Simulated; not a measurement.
**A bilayer of two SiSeS sheets of the 1T type, the upper one turned upside down (mirrored in its plane): a line through a two-coordinate scan**

One line of a two-coordinate grid on a bilayer of two SiSeS sheets of the 1T type, the upper one turned upside down (mirrored in its plane) (6 atoms in the cell): distance between the facing planes of atoms is varied, at slide of the upper layer along the long diagonal of the hexagonal surface cell, from S5 above S2 = 5.20 Å.

Method: DFT PBE+D3(BJ), scalar-relativistic, plane waves, PAW.

3 further runs of the same task are left out: 1 that didn't finish, 2 set aside as unsound or not needed.

**1. The structure to begin with**

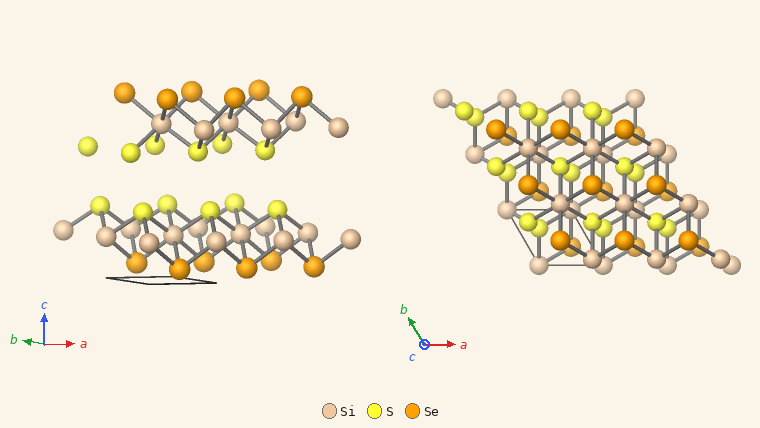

Start, viewed from the side (left, normal up) and from above (right); silicon light orange, sulfur yellow, selenium orange; 3×3 surface cells (two deep in side views), with atoms on the cell's edges repeated; the outline under the slab is one cell, and the vacuum is left out.

As a file:

```
Si S Se
1.0
     3.37494    0.00000    0.00000
    -1.68747    2.92278    0.00000
     0.00000    0.00000   23.02085
Si S Se
2 2 2
Cartesian
  0.0000 0.0000 5.9569
  4.4999 -2.5980 11.5039
  0.0000 1.9485 7.2604
  4.4999 -0.6495 10.2004
  1.6875 0.9743 4.5000
  6.1874 -1.6238 12.9609
```

This is the geometry of the first run shown, built on a cell relaxed beforehand with the same method.

**2. What is varied**

Atoms count from 1 in the order of the input.

The upper layer of a bilayer is slid along a line and lifted, both layers rigid.

First coordinate, slide of the upper layer along the long diagonal of the hexagonal surface cell, from S5 above S2: 9 values from 0.00 to 5.20 Å, periodic. Second coordinate, distance between the facing planes of atoms: 6 values from 2.94 to 4.74 Å.

Nothing else is relaxed. Energies count from the two layers apart. Points are written as (first, second).

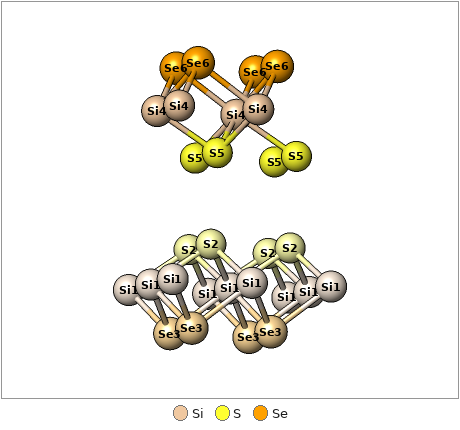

The geometry at (5.20 Å, 2.94 Å).

**3. Point (5.20 Å, 2.94 Å)**

The cell repeats along c, and a dipole correction in the vacuum removes the field between the copies.

File input.yaml:

```yaml
crystal:
  lattice:
    - [3.3749372877, 0.0, 0.0]
    - [-1.6874686438, 2.9227814273, 0.0]
    - [0.0, 0.0, 23.0208509056]
  atoms:
    - { symbol: Si, position: [0.0, 0.0, 0.2587628958] }
    - { symbol: S, position: [0.3333333333, 0.6666666667, 0.3153847563] }
    - { symbol: Se, position: [0.6666666667, 0.3333333333, 0.1954749639] }
    - { symbol: Si, position: [0.8888888889, -0.8888888889, 0.4997169265] }
    - { symbol: S, position: [1.2222222222, -0.2222222222, 0.4430950661] }
    - { symbol: Se, position: [1.5555555556, -0.5555555556, 0.5630048585] }
basis:
  ecutwfc: 420
kpoints:
  mp_grid: { grid: [9, 9, 1] }
hamiltonian:
  xc: pbe
  dispersion: d3bj
scf:
  occupations: { method: gaussian, width: 0.05 }
output:
  forces: true
  eigenvalues: true
efield:
  axis: 3
  dipole_correction: true
  ramp_width: 0.04
```

Started as:

```sh
$ dft run input.yaml --threads 1 --pin off --max-ram 3072MiB --backend cpu --events-out ev --progress --plain --runs-dir out
```

The log of the run, cut to the lines that bear on the results:

```text
Warning: RAYON_NUM_THREADS=1 ignored (pool sized by the plan → 1); use --threads N
[...]
Pseudopotentials: kind: paw
Pseudopotential: Si, paw, valence charge 4, recommended cutoff 420 eV (normal), Si.paw
Pseudopotential: S, paw, valence charge 6, recommended cutoff 420 eV (normal), S.paw
Pseudopotential: Se, paw, valence charge 16, recommended cutoff 420 eV (normal), Se.paw
Functional definition: PBE
[...]
Crystal: 6 atoms, lattice volume = 227.082 Å³
Basis set: ecut = 420 eV, 4481 PW (Γ), exchange–correlation on 48×48×320 points (8 copies of the dense FFT grid, shifted against one another)
Bands: 32, of which v1, the nominal top of the filled ones, is band 26 counted from 1 (25 counted from 0)
Symmetry: 2 space group operations
Space group: Cm (ITA 8), of the structure as read, at distance tolerance 6.1e-5 Å
k-points: 25 of 81 (time reversal used)
[...]
SCF iter   1: F=—  HF=-14017.974867 eV  |F-HF|=—  |Δ(HF+E_count)|=         —  Δρ=1.98e-3  dr2=7.06e-2  ethr=1.77e-3  p=-0.001 e·Å  D=-4.56e-4 V/Å  ΔV_dip=0.01 eV  dr2_dipole=1.85e-6  V_vac-E_F(+/−)=5.19/5.18 eV  ⟨swp⟩=10.2  Hψ=4587  notcnv=0
[...]
SCF iter   9: F=-14017.968371 eV  HF=-14017.968372 eV  |F-HF|=5.32e-8  |Δ(HF+E_count)|=   3.44e-8  Δρ=2.82e-6  dr2=6.69e-8  ethr=1.92e-10  p=-0.000 e·Å  D=-2.98e-4 V/Å  ΔV_dip=0.01 eV  dr2_dipole=2.36e-9  V_vac-E_F(+/−)=5.32/5.31 eV  ⟨swp⟩=11.9  Hψ=3982  notcnv=0
[...]
SCF converged after 9 iterations
Free energy (F): -14017.968371 eV
[...]
E sigma→0 (E₀):  -14017.968371 eV
Fermi energy:    1.503986 eV
Dipole field:    D = -0.000359 V/Å  (p = -0.000451 e·Å, saw-weighted, corrected)
Work function:   Φ+ = 5.3180 eV   Φ− = 5.3098 eV
Levels:          The Fermi level and band energies are counted from a zero that moves with the ramp; work functions are not
[...]
--- Forces (eV/Å), atoms counted from 1 ---
  atom   1  Si    -0.03268632     0.01887146    -0.07702197
  atom   2  S      0.22751336    -0.13135490    -0.54525490
  atom   3  Se     0.02030567    -0.01172348    -0.00892795
  atom   4  Si     0.04629837    -0.02673038     0.07549103
  atom   5  S     -0.25531783     0.14740782     0.54119383
  atom   6  Se    -0.00611531     0.00353067     0.01450580
[...]
--- Band table (eV; the first three rows and the last of 25) ---
[...]
```

Run time: 46 s. Hardware: 1 thread of Intel Xeon at 2.50GHz (Skylake/Cascade Lake), shared host; peak memory 0.49 GiB.

Read from this run: gap on the mesh 0.51 eV (a mesh can miss band crossings, so it may be none).

On the map this point reads 5 mJ/m².

**4. Point (5.20 Å, 3.21 Å)**

input.yaml: that of step 3 with these lines changed.

```diff
@@ -9,5 +9,5 @@
     - { symbol: Se, position: [0.6666666667, 0.3333333333, 0.1954749639] }
-    - { symbol: Si, position: [0.8888888889, -0.8888888889, 0.4997169265] }
-    - { symbol: S, position: [1.2222222222, -0.2222222222, 0.4430950661] }
-    - { symbol: Se, position: [1.5555555556, -0.5555555556, 0.5630048585] }
+    - { symbol: Si, position: [0.8888888889, -0.8888888889, 0.5114454244] }
+    - { symbol: S, position: [1.2222222222, -0.2222222222, 0.4548235639] }
+    - { symbol: Se, position: [1.5555555556, -0.5555555556, 0.5747333563] }
 basis:
```

Started as:

```sh
$ dft run input.yaml --threads 1 --pin off --max-ram 3072MiB --backend cpu --events-out ev --progress --plain --runs-dir out
```

The log of the run, cut to the lines that bear on the results:

```text
Warning: RAYON_NUM_THREADS=1 ignored (pool sized by the plan → 1); use --threads N
[...]
Pseudopotentials: kind: paw
Pseudopotential: Si, paw, valence charge 4, recommended cutoff 420 eV (normal), Si.paw
Pseudopotential: S, paw, valence charge 6, recommended cutoff 420 eV (normal), S.paw
Pseudopotential: Se, paw, valence charge 16, recommended cutoff 420 eV (normal), Se.paw
Functional definition: PBE
[...]
Crystal: 6 atoms, lattice volume = 227.082 Å³
Basis set: ecut = 420 eV, 4481 PW (Γ), exchange–correlation on 48×48×320 points (8 copies of the dense FFT grid, shifted against one another)
Bands: 32, of which v1, the nominal top of the filled ones, is band 26 counted from 1 (25 counted from 0)
Symmetry: 2 space group operations
Space group: Cm (ITA 8), of the structure as read, at distance tolerance 6.1e-5 Å
k-points: 25 of 81 (time reversal used)
[...]
SCF converged after 9 iterations
Free energy (F): -14018.078970 eV
[...]
E sigma→0 (E₀):  -14018.078970 eV
Fermi energy:    1.527584 eV
Dipole field:    D = -0.000094 V/Å  (p = -0.000119 e·Å, saw-weighted, corrected)
Work function:   Φ+ = 5.2772 eV   Φ− = 5.2750 eV
Levels:          The Fermi level and band energies are counted from a zero that moves with the ramp; work functions are not
[...]
--- Forces (eV/Å), atoms counted from 1 ---
  atom   1  Si    -0.01568858     0.00905780    -0.02056547
  atom   2  S      0.09979827    -0.05761856    -0.21482067
  atom   3  Se     0.00936864    -0.00540899     0.00167138
  atom   4  Si     0.02174710    -0.01255569     0.02015549
  atom   5  S     -0.11154264     0.06439917     0.21308817
  atom   6  Se    -0.00368358     0.00212672     0.00046321
[...]
--- Band table (eV; the first three rows and the last of 25) ---
[...]
```

Wall time 45 s (1 thread of Intel Xeon at 2.50GHz (Skylake/Cascade Lake), shared host); peak memory 0.49 GiB.

From the log: gap on the mesh 0.58 eV (a mesh can miss band crossings, so it may be none).

That is −174 mJ/m² from the zero.

**5. Grid point (5.20 Å, 3.46 Å)**

input.yaml: that of step 4 with these lines changed.

```diff
@@ -9,5 +9,5 @@
     - { symbol: Se, position: [0.6666666667, 0.3333333333, 0.1954749639] }
-    - { symbol: Si, position: [0.8888888889, -0.8888888889, 0.5114454244] }
-    - { symbol: S, position: [1.2222222222, -0.2222222222, 0.4548235639] }
-    - { symbol: Se, position: [1.5555555556, -0.5555555556, 0.5747333563] }
+    - { symbol: Si, position: [0.8888888889, -0.8888888889, 0.5223051446] }
+    - { symbol: S, position: [1.2222222222, -0.2222222222, 0.4656832841] }
+    - { symbol: Se, position: [1.5555555556, -0.5555555556, 0.5855930765] }
 basis:
```

Started as:

```sh
$ dft run input.yaml --threads 1 --pin off --max-ram 3072MiB --backend cpu --events-out ev --progress --plain --runs-dir out
```

The log of the run, cut to the lines that bear on the results:

```text
Warning: RAYON_NUM_THREADS=1 ignored (pool sized by the plan → 1); use --threads N
[...]
Pseudopotentials: kind: paw
Pseudopotential: Si, paw, valence charge 4, recommended cutoff 420 eV (normal), Si.paw
Pseudopotential: S, paw, valence charge 6, recommended cutoff 420 eV (normal), S.paw
Pseudopotential: Se, paw, valence charge 16, recommended cutoff 420 eV (normal), Se.paw
Functional definition: PBE
[...]
Crystal: 6 atoms, lattice volume = 227.082 Å³
Basis set: ecut = 420 eV, 4481 PW (Γ), exchange–correlation on 48×48×320 points (8 copies of the dense FFT grid, shifted against one another)
Bands: 32, of which v1, the nominal top of the filled ones, is band 26 counted from 1 (25 counted from 0)
Symmetry: 2 space group operations
Space group: Cm (ITA 8), of the structure as read, at distance tolerance 6.1e-5 Å
k-points: 25 of 81 (time reversal used)
[...]
SCF converged after 9 iterations
Free energy (F): -14018.112215 eV
[...]
E sigma→0 (E₀):  -14018.112215 eV
Fermi energy:    1.542082 eV
Dipole field:    D = -0.000295 V/Å  (p = -0.000371 e·Å, saw-weighted, corrected)
Work function:   Φ+ = 5.2550 eV   Φ− = 5.2482 eV
Levels:          The Fermi level and band energies are counted from a zero that moves with the ramp; work functions are not
[...]
--- Forces (eV/Å), atoms counted from 1 ---
  atom   1  Si    -0.00776093     0.00448078     0.00299725
  atom   2  S      0.04536473    -0.02619134    -0.06329451
  atom   3  Se     0.00454985    -0.00262686     0.00619769
  atom   4  Si     0.01068563    -0.00616935    -0.00353676
  atom   5  S     -0.05083874     0.02935176     0.06266655
  atom   6  Se    -0.00200064     0.00115507    -0.00491489
[...]
--- Band table (eV; the first three rows and the last of 25) ---
[...]
```

It took 48 s on 1 thread of Intel Xeon at 2.50GHz (Skylake/Cascade Lake), shared host; peak memory 0.49 GiB.

Read from this run: gap on the mesh 0.62 eV (a mesh can miss band crossings, so it may be none).

Energy on the map's scale: −228 mJ/m².

[end of part 1 of 2]
